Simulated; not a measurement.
# SbSe3N: the cost of one run

Program: an electronic-structure code. Level of theory: DFT PBE, scalar-relativistic, plane waves, PAW. These are calculated values, not measurements.

2 further runs of the same task are left out: 1 that didn't finish, 1 set aside as unsound or not needed. Runs told in other sessions of the task aren't counted.

## Step 1: The starting structure

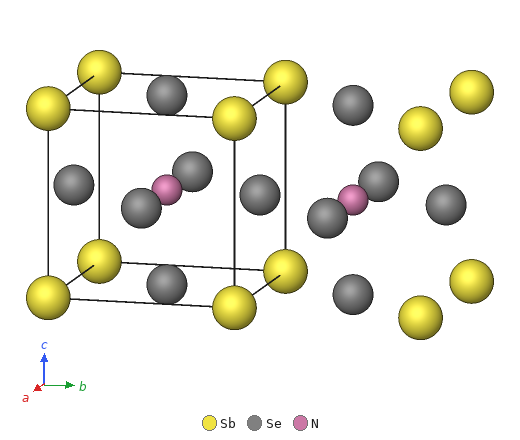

The starting structure, seen slightly off an axis (antimony yellow, selenium grey, nitrogen pink). 1×2×1 cells are drawn. Atoms on the faces are drawn again on the opposite ones.

Coordinates:

```cif
data_structure
_symmetry_space_group_name_H-M 'Pm-3m'
_symmetry_Int_Tables_number 221
_cell_length_a 5.0232
_cell_length_b 5.0232
_cell_length_c 5.0232
_cell_angle_alpha 90.000
_cell_angle_beta 90.000
_cell_angle_gamma 90.000
_cell_volume 126.75
loop_
_atom_site_label
_atom_site_type_symbol
_atom_site_symmetry_multiplicity
_atom_site_Wyckoff_symbol
_atom_site_fract_x
_atom_site_fract_y
_atom_site_fract_z
_atom_site_occupancy
Sb1 Sb 1 a 0.00000 0.00000 0.00000 1
Se1 Se 3 c 0.00000 0.50000 0.50000 1
N1 N 1 b 0.50000 0.50000 0.50000 1
```

Recipe of the guess: random cell by space group and Wyckoff sites (Pm-3m, No. 221). Its size is a rough estimate.

## Step 2: Probe: one point on a coarse mesh

Input file input.yaml:

```yaml
crystal:
  lattice:
    - [5.02318549, 0.0, 0.0]
    - [0.0, 5.02318549, 0.0]
    - [0.0, 0.0, 5.02318549]
  atoms:
    - { symbol: Sb, position: [0.0, 0.0, 0.0] }
    - { symbol: Se, position: [0.0, 0.5, 0.5] }
    - { symbol: Se, position: [0.5, 0.0, 0.5] }
    - { symbol: Se, position: [0.5, 0.5, 0.0] }
    - { symbol: "N", position: [0.5, 0.5, 0.5] }
basis:
  ecutwfc: 420
kpoints:
  mp_grid: { grid: [4, 4, 4] }
hamiltonian:
  xc: pbe
scf:
  occupations: { method: gaussian, width: 0.1 }
  lower_state_search: "off"
output:
  forces: true
  stress: true
  eigenvalues: true
```

On the command line:

```bash
$ dft run input.yaml --threads 1 --pin off --max-ram 2560MiB --backend cpu --events-out ev --progress --plain --runs-dir out
```

What time and memory should one allow on 1 thread of Arm Neoverse N1, shared host?

About 7.4 s, with a peak of 0.38 GiB.
